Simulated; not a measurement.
# AlFH4O2Si: molecular dynamics, part 2 of 2

Aim: follow the molecule's vibrations and see whether its bonds hold. The start is relaxed first. Runs: 250 steps of 0.5 fs at constant energy (fourth-order Milne integrator), with velocities drawn for 500 K; 250 steps of 0.5 fs under a Nosé-Hoover thermostat at 700 K.

RKS B3LYP/STO-3G. Earlier steps stand in the parts before.

### 9 Run 2

250 steps of 0.5 fs under a Nosé-Hoover thermostat at 700 K, from the relaxed start.

The input, input.yaml:

```yaml
crystal:
  periodic: [false, false, false]
  atoms:
    - { symbol: Al, position_ang: [-0.069748, 0.012708, -0.151587] }
    - { symbol: O, position_ang: [0.012524, -0.974035, 1.239794] }
    - { symbol: H, position_ang: [-0.778829, -0.687727, 1.821604] }
    - { symbol: O, position_ang: [1.08991, -0.166147, -1.360343] }
    - { symbol: Si, position_ang: [2.31927, -1.315429, -1.224403] }
    - { symbol: H, position_ang: [1.810114, -2.674909, -1.165217] }
    - { symbol: H, position_ang: [3.156089, -1.200162, -2.400457] }
    - { symbol: H, position_ang: [3.156768, -1.108614, -0.055508] }
    - { symbol: F, position_ang: [-1.241698, 1.131415, -0.351883] }
basis:
  gaussian: { orbitals: STO-3G }
hamiltonian:
  xc: b3lyp
md:
  timestep: 0.5
  n_steps: 250
  ensemble: nvt_nose_hoover
  temperature: 700.0
  initial_velocities: maxwell_boltzmann
  seed: 776686
  nose_hoover: { tau: 20.0, chain_length: 5 }
```

The run is started by

```console
dft run input.yaml --threads 1 --pin off --max-ram 2048MiB --backend cpu --events-out ev --progress --plain --runs-dir out
```

The program printed, cut to the lines that bear on the results:

```text
Warning: RAYON_NUM_THREADS=1 ignored (pool sized by the plan → 1); use --threads N
[...]
Functional definition: B3LYP
[...]
508 factors; integrals over basis functions are off by at most 2.1e-5 eV
[...]
mean field -21086.39762905 eV, -774.9108199938 hartree, gradient 7.9e-5 eV, S^2 0.000000; 0 other end points of the search recorded, 0 dependent functions left out
[...]
reference -21086.39781285 eV, -774.9108267485 hartree; 28, 28 occupied and 9, 9 virtual orbitals, 508 factors
md step     0: t =     0.00 fs  T =   700.0 K  F+E_penalty+E_count = -21086.39762905 eV  E_kin = 0.633374 eV  conserved = -21085.76425505 eV  (21 SCF iters)
[...]
md step    18: t =     9.00 fs  T =   248.0 K  F+E_penalty+E_count = -21085.96541292 eV  E_kin = 0.224362 eV  conserved = -21085.76173224 eV  (28 SCF iters)
[...]
md step    36: t =    18.00 fs  T =   462.8 K  F+E_penalty+E_count = -21086.06962585 eV  E_kin = 0.418770 eV  conserved = -21085.76185553 eV  (27 SCF iters)
[...]
md step    54: t =    27.00 fs  T =   583.6 K  F+E_penalty+E_count = -21085.97972862 eV  E_kin = 0.528008 eV  conserved = -21085.76202160 eV  (26 SCF iters)
[...]
md step    72: t =    36.00 fs  T =   357.7 K  F+E_penalty+E_count = -21085.66985786 eV  E_kin = 0.323669 eV  conserved = -21085.75876699 eV  (28 SCF iters)
md step    73: t =    36.50 fs  T =   398.0 K  F+E_penalty+E_count = -21085.70385678 eV  E_kin = 0.360077 eV  conserved = -21085.75956902 eV  (27 SCF iters)
md step    74: t =    37.00 fs  T =   473.6 K  F+E_penalty+E_count = -21085.77001631 eV  E_kin = 0.428487 eV  conserved = -21085.76099710 eV  (27 SCF iters)
```

### 10 The output, continued: dynamics from the start

The log, continued, cut to the lines that bear on the results:

```text
md step    75: t =    37.50 fs  T =   560.7 K  F+E_penalty+E_count = -21085.84595989 eV  E_kin = 0.507346 eV  conserved = -21085.76236877 eV  (26 SCF iters)
[...]
md step    99: t =    49.50 fs  T =   397.4 K  F+E_penalty+E_count = -21085.59988056 eV  E_kin = 0.359620 eV  conserved = -21085.75935548 eV  (28 SCF iters)
[...]
md step   123: t =    61.50 fs  T =   726.3 K  F+E_penalty+E_count = -21085.75449037 eV  E_kin = 0.657214 eV  conserved = -21085.75800302 eV  (27 SCF iters)
[...]
md step   147: t =    73.50 fs  T =   562.4 K  F+E_penalty+E_count = -21085.48377257 eV  E_kin = 0.508849 eV  conserved = -21085.75981821 eV  (28 SCF iters)
[...]
md step   171: t =    85.50 fs  T =  1190.8 K  F+E_penalty+E_count = -21085.88631367 eV  E_kin = 1.077475 eV  conserved = -21085.76245837 eV  (24 SCF iters)
md step   172: t =    86.00 fs  T =  1109.1 K  F+E_penalty+E_count = -21085.80954716 eV  E_kin = 1.003527 eV  conserved = -21085.76168535 eV  (28 SCF iters)
```

### 11 More of the same log: dynamics from the start

Output, continued, cut to the lines that bear on the results:

```text
md step   173: t =    86.50 fs  T =   997.9 K  F+E_penalty+E_count = -21085.70603418 eV  E_kin = 0.902901 eV  conserved = -21085.75998900 eV  (28 SCF iters)
[...]
md step   192: t =    96.00 fs  T =   662.9 K  F+E_penalty+E_count = -21085.41576658 eV  E_kin = 0.599783 eV  conserved = -21085.75824295 eV  (28 SCF iters)
[...]
md step   211: t =   105.50 fs  T =   855.6 K  F+E_penalty+E_count = -21085.69401805 eV  E_kin = 0.774176 eV  conserved = -21085.75978234 eV  (27 SCF iters)
[...]
md step   230: t =   115.00 fs  T =   420.1 K  F+E_penalty+E_count = -21085.48494926 eV  E_kin = 0.380090 eV  conserved = -21085.76006456 eV  (28 SCF iters)
[...]
md step   249: t =   124.50 fs  T =   740.8 K  F+E_penalty+E_count = -21085.99165712 eV  E_kin = 0.670259 eV  conserved = -21085.76324497 eV  (29 SCF iters)
[...]
Total energy: -21085.98482530 eV, -774.8956497358 hartree
Atom 0 at    -0.008012     0.155447    -0.061811 Å, force    -0.093914    -1.566371     0.236715 eV/Å
Atom 1 at     0.273709    -1.097685     1.176948 Å, force    -0.537548     1.436011    -0.933455 eV/Å
Atom 2 at    -0.523973    -1.088034     1.830064 Å, force     0.111675     0.186709    -0.218918 eV/Å
Atom 3 at     1.089675    -0.063595    -1.348941 Å, force     0.067874     0.297075     0.661215 eV/Å
Atom 4 at     2.184788    -1.344740    -1.168377 Å, force    -1.715175    -1.600193    -1.574161 eV/Å
Atom 5 at     1.474019    -2.655255    -1.268493 Å, force     0.339196     0.857672     0.149382 eV/Å
Atom 6 at     3.019680    -1.344602    -2.332019 Å, force     0.482181     0.246919    -0.152495 eV/Å
Atom 7 at     2.948172    -1.457542    -0.004280 Å, force     0.913023     0.319980     1.225446 eV/Å
Atom 8 at    -1.327709     1.036167    -0.520202 Å, force     0.432688    -0.177802     0.606271 eV/Å
Dipole moment:    -0.186940     0.255494     0.393668 e Å
```

Run time: 8.6 min. Hardware: 1 thread of Arm Neoverse V1, shared host; peak memory 0.1 GiB.

### 12 The trajectory

One step in 18; energies are changes from step 0:

| time (fs) | T (K) | potential energy change (meV/atom) | conserved energy change (meV/atom) |
| --- | --- | --- | --- |
| 0.0 | 700 | 0.0 | 0.00 |
| 9.0 | 248 | 48.0 | 0.28 |
| 18.0 | 463 | 36.4 | 0.27 |
| 27.0 | 584 | 46.4 | 0.25 |
| 36.0 | 358 | 80.9 | 0.61 |
| 45.0 | 787 | 45.5 | 0.20 |
| 54.0 | 405 | 91.8 | 0.52 |
| 63.0 | 840 | 61.7 | 0.31 |
| 72.0 | 692 | 86.0 | 0.19 |
| 81.0 | 888 | 82.3 | 0.62 |
| 90.0 | 954 | 80.9 | 0.20 |
| 99.0 | 1014 | 72.2 | 0.17 |
| 108.0 | 521 | 106.6 | 0.62 |
| 117.0 | 612 | 76.8 | 0.23 |
| 125.0 | 719 | 45.9 | 0.11 |

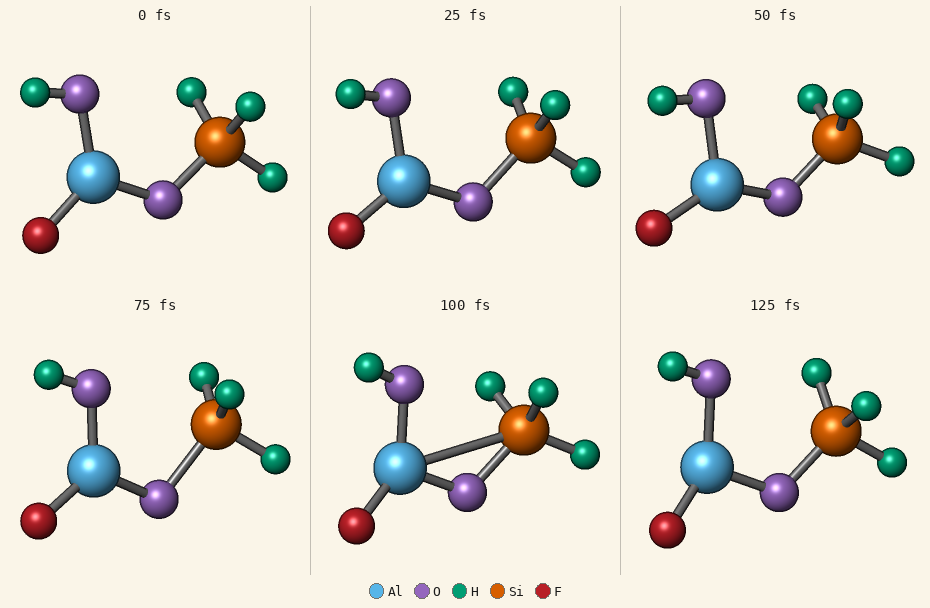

The system at six times, viewed from a free direction. Sticks join atoms within a bonding distance in each frame.

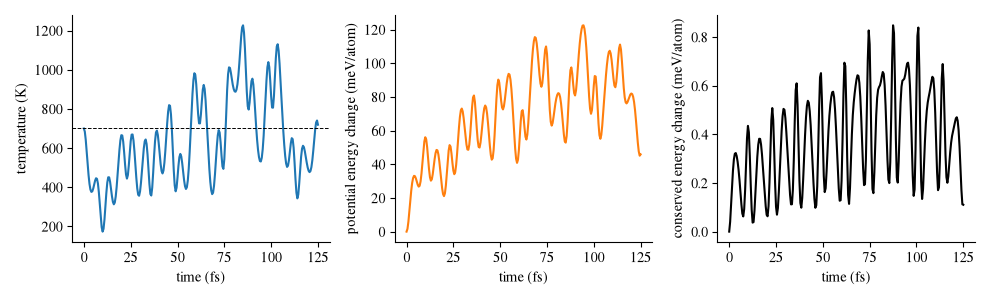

Time series of the run, each on its own scale. The dashed line is the set temperature.

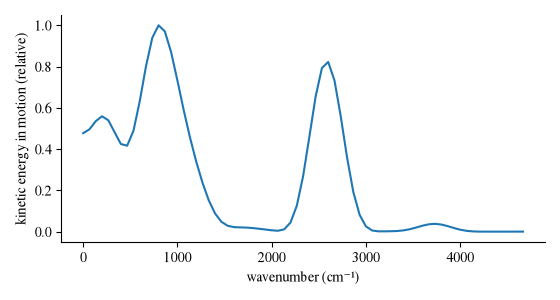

Power spectrum of the mass-weighted velocities; a run of 125 fs resolves no finer than about 530 cm⁻¹.

Maxima of the velocity power spectrum (cm⁻¹, relative height; resolution about 530 cm⁻¹): 800 (100), 2600 (82).

### 13 Positions and forces

Positions (Å) and forces (eV/Å):

```xyz
9
time_fs=15.5 T=325 dE=0.4200
Al   -0.088    0.012   -0.210   -0.374    0.521    0.526
O     0.055   -0.964    1.244   -0.995    0.850   -0.670
H    -0.835   -0.735    1.748    0.806   -0.207   -0.371
O     1.179   -0.123   -1.374   -0.864    0.221    0.165
Si    2.329   -1.358   -1.220    1.879    0.958    1.849
H     1.708   -2.635   -1.043   -0.157   -0.572   -0.007
H     3.258   -1.446   -2.383   -0.789    0.272    0.685
H     3.179   -1.057    0.075   -1.119   -0.616   -2.038
F    -1.339    1.161   -0.278    1.613   -1.427   -0.139
9
time_fs=31.0 T=482 dE=0.5592
Al   -0.115    0.036   -0.248    1.952   -0.636   -0.934
O     0.077   -0.874    1.114    0.607   -1.315    1.219
H    -0.729   -0.809    1.720   -0.271    0.139    0.096
O     1.187   -0.056   -1.360    0.483   -1.116    0.725
Si    2.316   -1.394   -1.160    1.001    1.078   -0.017
H     1.719   -2.723   -1.060   -0.116    0.289    0.111
H     2.979   -1.338   -2.481   -0.052   -0.217    0.758
H     3.442   -1.323   -0.059   -1.912    0.187   -1.548
F    -1.312    1.066   -0.201   -1.692    1.592   -0.410
9
time_fs=47.0 T=693 dE=0.5130
Al   -0.066    0.049   -0.318   -0.830    0.258    1.558
O     0.145   -0.908    1.095    0.488    0.023   -0.939
H    -0.688   -0.682    1.607   -0.845    0.051    0.842
O     1.275   -0.090   -1.295   -1.603    2.304   -1.210
Si    2.246   -1.370   -1.150   -0.584   -2.731    0.075
H     1.463   -2.613   -0.861    0.750    0.666   -0.265
H     3.010   -1.550   -2.327    0.390   -0.154   -0.849
H     3.137   -1.124   -0.118    1.332    0.019    1.450
F    -1.385    1.056   -0.163    0.903   -0.437   -0.662
9
time_fs=62.5 T=772 dE=0.6126
Al   -0.072    0.078   -0.275    0.736   -0.428    0.546
O     0.185   -0.952    1.073   -0.049    0.043   -0.005
H    -0.532   -0.799    1.794    0.083    0.129   -0.479
O     1.264    0.067   -1.386    0.274   -1.799    0.473
Si    2.243   -1.426   -1.114   -3.958    0.965   -2.592
H     1.487   -2.612   -0.778   -0.293   -0.013   -0.118
H     2.983   -1.783   -2.276    0.339    0.217   -0.591
H     3.057   -1.255   -0.090    2.812    0.706    3.124
F    -1.399    1.029   -0.202    0.057    0.181   -0.358
9
time_fs=78.0 T=1010 dE=0.5802
Al   -0.021    0.100   -0.201   -0.051    0.916   -1.308
O     0.232   -1.006    1.032   -0.852   -0.334    1.890
H    -0.500   -0.819    1.763    0.927   -0.313   -0.917
O     1.206    0.083   -1.424    0.665   -1.935    1.611
Si    2.188   -1.417   -1.070    1.335    3.551   -2.013
H     1.357   -2.509   -0.905   -0.922   -1.635    0.397
H     2.873   -1.524   -2.375   -0.233   -0.337    0.677
H     3.310   -1.367   -0.081   -1.120    0.110   -0.345
F    -1.385    1.004   -0.292    0.251   -0.024    0.008
9
time_fs=94.0 T=534 dE=1.1014
Al    0.041    0.155   -0.168   -2.073   -1.078    2.780
O     0.282   -1.083    1.062   -0.504    1.245   -0.632
H    -0.489   -1.024    1.741    0.083    0.153   -0.212
O     1.172   -0.068   -1.304   -1.066    3.110   -2.557
Si    2.103   -1.323   -1.126    4.771   -3.856    3.374
H     1.407   -2.583   -0.862   -0.043    0.272   -0.245
H     2.959   -1.634   -2.286   -0.236    0.592    0.452
H     2.947   -1.068    0.272   -1.161   -0.612   -3.022
F    -1.348    0.983   -0.406    0.228    0.175    0.062
9
time_fs=109.5 T=538 dE=0.9180
Al   -0.006    0.149   -0.020    0.980    0.933   -3.702
O     0.278   -1.050    1.060    1.089   -1.250    0.833
H    -0.464   -1.122    1.712   -1.033   -0.174    1.096
O     1.074    0.033   -1.409    0.752   -2.036    1.919
Si    2.165   -1.395   -1.133   -0.434    1.296    1.496
H     1.447   -2.758   -1.085    0.933    1.652   -0.031
H     3.073   -1.325   -2.241    0.098   -0.348   -0.449
H     3.128   -1.181    0.097   -1.692   -0.532   -1.668
F    -1.306    0.989   -0.496   -0.693    0.461    0.506
9
time_fs=125.0 T=719 dE=0.4130
Al   -0.008    0.155   -0.062   -0.094   -1.566    0.237
O     0.274   -1.098    1.177   -0.537    1.436   -0.933
H    -0.524   -1.088    1.830    0.112    0.187   -0.219
O     1.090   -0.064   -1.349    0.068    0.297    0.661
Si    2.185   -1.345   -1.168   -1.715   -1.600   -1.574
H     1.474   -2.655   -1.268    0.339    0.858    0.149
H     3.020   -1.345   -2.332    0.482    0.247   -0.152
H     2.948   -1.458   -0.004    0.913    0.320    1.225
F    -1.328    1.036   -0.520    0.433   -0.178    0.606
```

Reading of run 2. Against a set 700 K the second half averages 736 K with a spread of 221 K. The conserved energy strays from its start by at most 0.85 meV/atom, 1.3 % of the mean kinetic energy, which is good for a step of 0.5 fs. No bond forms or breaks.

### 14 Outcome

This closing draws on all 2 parts.

```
                                     quantity                                    value
                      relaxation of the start                 17 moves, 0.508 eV lower
                                run 1: length                      250 steps of 0.5 fs
      run 1: temperature, first and last step                            500 and 163 K
              run 1: temperature, second half            mean 247 K, from 135 to 326 K
         run 1: potential energy, second half  +25 meV/atom from this run's first step
    run 1: largest change of the total energy                            0.00 meV/atom
                run 1: bonds formed or broken                                        0
                                run 2: length                      250 steps of 0.5 fs
      run 2: temperature, first and last step                            700 and 719 K
              run 2: temperature, second half           mean 736 K, from 343 to 1227 K
         run 2: potential energy, second half  +85 meV/atom from this run's first step
run 2: largest change of the conserved energy                            0.85 meV/atom
                run 2: bonds formed or broken                                        0
```

In words: Mean temperatures of the second halves: 247 K, 736 K. No bond formed or broke in any run. A run of 125 fs with 9 atoms shows the motion but fixes no equilibrium value. The nuclei move classically, without zero-point motion, which matters most for hydrogen. The basis is very small, so the numbers are rough.
